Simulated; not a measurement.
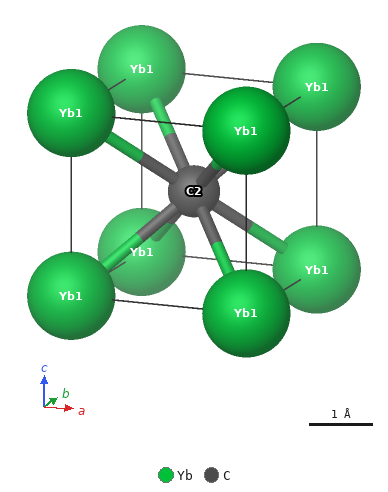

Figure 1. The structure as given in the input (ball-and-stick view of the cell of the calculation, seen slightly off an axis; atoms are numbered from 1 in the order of the input).

YbC: single-point calculation

System: YbC (2 atoms in the cell).
Method: DFT, r2SCAN, paw_fr, spin-orbit coupling.

The structure was built on a prototype by a generator; it need not be a known phase. The run did not end well. Figures and captions count atoms from 1; the log counts them from 0 in places.

Input file:
```yaml
crystal:
  lattice:
    - [3.0223616381, 0.0, 0.0]
    - [0.0, 3.0223616381, 0.0]
    - [0.0, 0.0, 3.0223616381]
  atoms:
    - { symbol: Yb, position: [0.0, 0.0, 0.0], spin: 1.0, spin_axis: [0, 0, 1] }
    - { symbol: C, position: [0.5, 0.5, 0.5] }
basis:
  ecutwfc: 500
  ecutrho_ratio: 4
kpoints:
  mp_grid: { grid: [18, 18, 18] }
hamiltonian:
  xc: r2scan
  pseudopotentials: { kind: paw_fr }
scf:
  occupations: { method: gaussian, width: 0.05 }
output:
  forces: true
  stress: true
magnetization:
  noncollinear: true
  spin_orbit: true
```

Machine: 2 threads of Arm Neoverse V1, 24 GiB of memory available, shared host.

Run as:
```bash
dft run input.yaml --threads 2 --pin off --max-ram 2662MiB --backend cpu --events-out ev --progress --plain --runs-dir out
```

Log:
```
Engine: dft, aarch64-unknown-linux-gnu
Pseudopotentials: kind: paw_fr
Pseudopotential: Yb, paw_fr, valence charge 24, recommended cutoff 500 eV (meta_gga), Yb.paw#standard-fr
Pseudopotential: C, paw_fr, valence charge 4, recommended cutoff 500 eV (meta_gga), C.paw#standard-fr
Functional definition: r2SCAN
  parameter k0 = 0.174
  parameter k1 = 0.065
  parameter a1 = 4.9479
  exchange = r2scan_x(k0 = k0, k1 = k1, a1 = a1)
  correlation = r2scan_c
Crystal: 2 atoms, lattice volume = 27.608 Å³
Basis set: ecut = 500 eV, 739 PW (Γ), exchange–correlation on 96×96×96 points (64 copies of the dense FFT grid, shifted against one another)
Bands: 36, of which v1, the nominal top of the filled ones, is band 28 counted from 1 (27 counted from 0)
Symmetry: 8 space group operations + 8 with time reversal
Magnetic group: BNS 123.345 (UNI 1005), of the structure as read, at distance tolerance 3.0e-5 Å
k-points: 550 of 5832 (time reversal used)
Projection manifold: j_resolved (fully-relativistic pseudo-atomic orbitals)
Non-local potential: Yb, projectors of the file, l = 0: 3, l = 1: 4, l = 2: 4, l = 3: 6
Non-local potential: C, projectors of the file, l = 0: 2, l = 1: 4, l = 2: 2
PAW form: soft (Blöchl's): semilocal exchange-correlation on the pseudo side does not see the compensation charge
PAW frozen core: Yb, regenerated for the run's functional (the file was generated under x = pbe(κ = 0.804, μ = 0.2195149727645171), c = pbe(β = 0.06672455060314922))
PAW frozen core: C, regenerated for the run's functional (the file was generated under x = pbe(κ = 0.804, μ = 0.2195149727645171), c = pbe(β = 0.06672455060314922))
PAW one-centre angular grid: Yb, 2702 points (default); XC on 224 Gauss nodes
PAW one-centre angular grid: C, 302 points (default); XC on 249 of its mesh's 2573 points in the sphere
Initial density: superposition of atomic densities (chi_scale 0.1, normalization cell)
Starting moments: Σ|m| = 1 μB on 1 of 2 sites
Initial wavefunctions: pseudopotential atomic-orbital guess
Functional: x = r2scan, c = r2scan; τ floored in thin density (d = 2e-4 eV/Å³)
SCF iter   1: F=—  HF=-14036.764301 eV  |F-HF|=—  |Δ(HF+E_count)|=         —  Δρ=3.90e-1  dr2=4.52e1  dr2_τ=2.32e-1  dr2_m=2.84e0  ethr=3.10e-3  |M|=1.85e0 ∫|m|=1.87e0 μB  |m|>n=0.0e0 m-floor=0.0e0 τ_xc=0.0e0  β_m=1.00  ⟨swp⟩=5.6  Hψ=92521  notcnv=0  defer=38
preconditioner: auto → none  [metal: Δε(μ)=0.000 eV  Ē_g=11.374 eV  σ=0.050 eV  W_gap=0.00  n_scr=6 (ndim 8)  ℏωp=36.0 eV  f_vac=0.000  D(μ)=10.59/eV (n_scr^D=256)  sad-step TF]
SCF iter   2: F=—  HF=-14038.413723 eV  |F-HF|=—  |Δ(HF+E_count)|=    1.65e0  Δρ=3.19e-1  dr2=9.70e0  dr2_τ=2.77e-1  dr2_m=6.44e0  ethr=3.10e-3  |M|=4.17e-2 ∫|m|=1.65e-1 μB  |m|>n=0.0e0 m-floor=0.0e0 τ_xc=1.3e-3  β_m=1.00  ⟨swp⟩=4.2  Hψ=63154  notcnv=0  defer=947  κ⁻¹=1.0e0(r=1)
SCF iter   3: F=—  HF=-14032.142356 eV  |F-HF|=—  |Δ(HF+E_count)|=    6.27e0  Δρ=4.81e-2  dr2=3.53e-1  dr2_τ=6.22e-2  dr2_m=1.46e-1  ethr=3.10e-3  |M|=3.25e-1 ∫|m|=4.35e-1 μB  |m|>n=0.0e0 m-floor=0.0e0 τ_xc=1.0e-3  β_m=1.00  ⟨swp⟩=5.0  Hψ=72675  notcnv=0  defer=1848  κ⁻¹=5.8e-3(r=2)
SCF iter   4: F=—  HF=-14032.518965 eV  |F-HF|=—  |Δ(HF+E_count)|=   3.77e-1  Δρ=3.62e-2  dr2=4.22e-1  dr2_τ=1.15e-3  dr2_m=4.32e-3  ethr=1.26e-3  |M|=3.02e-1 ∫|m|=4.97e-1 μB  |m|>n=0.0e0 m-floor=0.0e0 τ_xc=3.3e-4  β_m=1.00  ⟨swp⟩=3.2  Hψ=44630  notcnv=0  defer=1690  κ⁻¹=1.1e-4(r=3)
SCF iter   5: F=—  HF=-14032.887632 eV  |F-HF|=—  |Δ(HF+E_count)|=   3.69e-1  Δρ=1.08e-1  dr2=3.09e0  dr2_τ=1.12e-2  dr2_m=2.31e-1  ethr=1.26e-3  |M|=1.33e-2 ∫|m|=1.48e-1 μB  |m|>n=0.0e0 m-floor=0.0e0 τ_xc=2.7e-4  β_m=1.00  ⟨swp⟩=3.1  Hψ=44096  notcnv=0  defer=1682  κ⁻¹=6.8e-6(r=4)
```

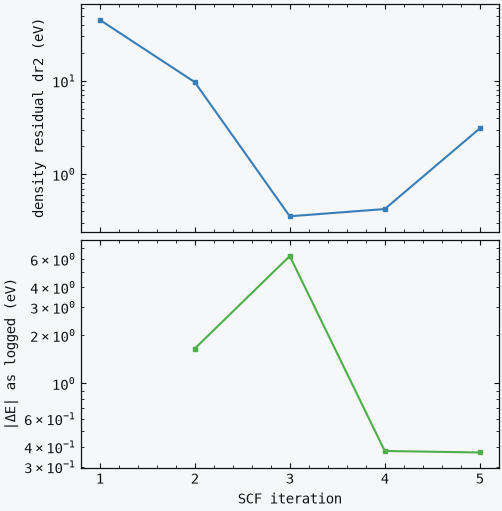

Figure 2. Convergence of the self-consistent field: density residual dr2 and size of the energy change against the SCF iteration. The run ended after 5 iterations.

What the run reported:

```json
{"quantity": "outcome", "value": "stopped at the time limit"}
{"quantity": "space group (tolerance 0.01 Å)", "value": "Pm-3m (221)"}
{"quantity": "wall time", "value": "2.4 min (CPU time 4.8 min)"}
{"quantity": "peak memory", "value": "1.4 GiB"}
```

What went wrong:

Settings chosen away from the usual ones: kpoints.mp_grid.grid = [18, 18, 18], hamiltonian.pseudopotentials = {"kind": "paw_fr"}, magnetization = {"noncollinear": true, "spin_orbit": true}. The run was cut off by its time limit, so the output is incomplete. Warnings of the run: Warning: RAYON_NUM_THREADS=2 ignored (pool sized by the plan → 2); use --threads N.
